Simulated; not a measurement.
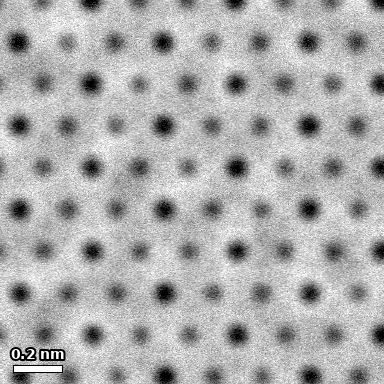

HRTEM-like image of Cm (P6_3/mmc, No. 194). Simulated in the weak-phase-object approximation with neutral-atom potentials: 200 kV, Cs = 20 µm, defocus −85 Å (negative is underfocus), defocus spread 8 Å, aperture 1.14 1/Å. Shot noise, a slight drift and the speckle of an amorphous layer were added. Model: coordinates from a relaxation at fixed volume with DFT PBE, scalar-relativistic, plane waves, PAW.

```cif
data_structure
_symmetry_space_group_name_H-M 'P 1'
_symmetry_Int_Tables_number 1
_cell_length_a 3.5475
_cell_length_b 3.5475
_cell_length_c 11.2320
_cell_angle_alpha 90.000
_cell_angle_beta 90.000
_cell_angle_gamma 120.000
_cell_volume 122.42
loop_
_atom_site_label
_atom_site_type_symbol
_atom_site_fract_x
_atom_site_fract_y
_atom_site_fract_z
_atom_site_occupancy
Cm1 Cm 0.00000 0.00000 0.00000 1
Cm2 Cm 0.00000 0.00000 0.50000 1
Cm3 Cm 0.33333 0.66667 0.25000 1
Cm4 Cm 0.66667 0.33333 0.75000 1
```

Question: Along which zone axis is the crystal seen: [210], [311], [201] or [001]? (Directions equivalent by symmetry count as one.)

Answer: [001]. The projected cells are 1.77 × 2.81 Å, 90° for [210]; 2.82 × 3.10 Å, 107° for [311]; 3.00 × 3.42 Å, 116° for [201]; 3.55 × 3.55 Å, 120° for [001], and the image repeats as the [001] one does.

Time and hardware: a run of the PBE fixed-volume relaxation behind this (4 atoms in its input) needed 35 s (wall time) on 8 threads (processor not recorded). The program was a development build.
